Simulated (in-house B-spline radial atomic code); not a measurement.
The uranium ion U⁸⁹⁺; electrons: [He] 2s1 (high spin). Method: scalar-relativistic (spin-free one-electron X2C) Hartree-Fock, spin-polarised, average of configuration, Fermi nucleus, basis-set limit; computed with an in-house B-spline radial code. Radial functions and radii carry no picture-change correction.

```
Z = 92
electrons = 3.0
configuration = [He] 2s1
hamiltonian = x2c
method = hf
spin_polarised = True
nucleus = fermi
rms_radius = 5.8571
mass_number = 238
atomic_mass = 238.050786936
speed_of_light = 137.035999084
```

Wanted: the number of electrons inside radius r (solid) and the radial density 4πr²ρ (dashed).

The count levels off at 3 electrons. Half of them lie within 0.0158 bohr, 90 % within 0.0644 bohr and 99 % within 0.105 bohr. The radial density has a minimum at 0.038 bohr, where the count stands at 2.2; this parts the shells that the density resolves.

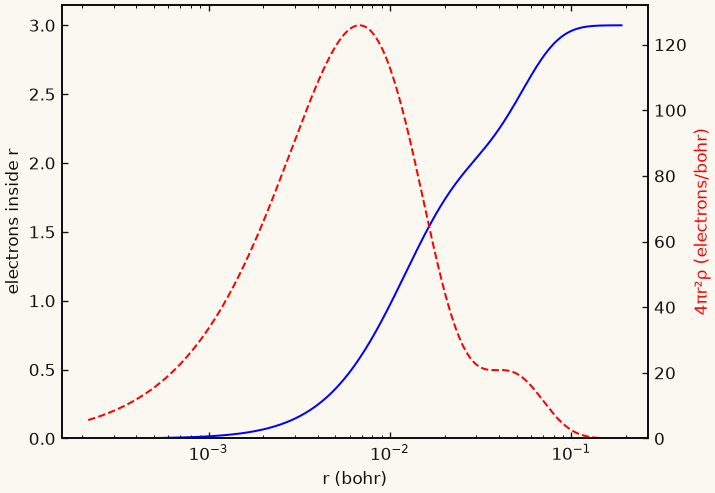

Cost: the run behind this took 0.22 s of wall time on one thread (processor not recorded).
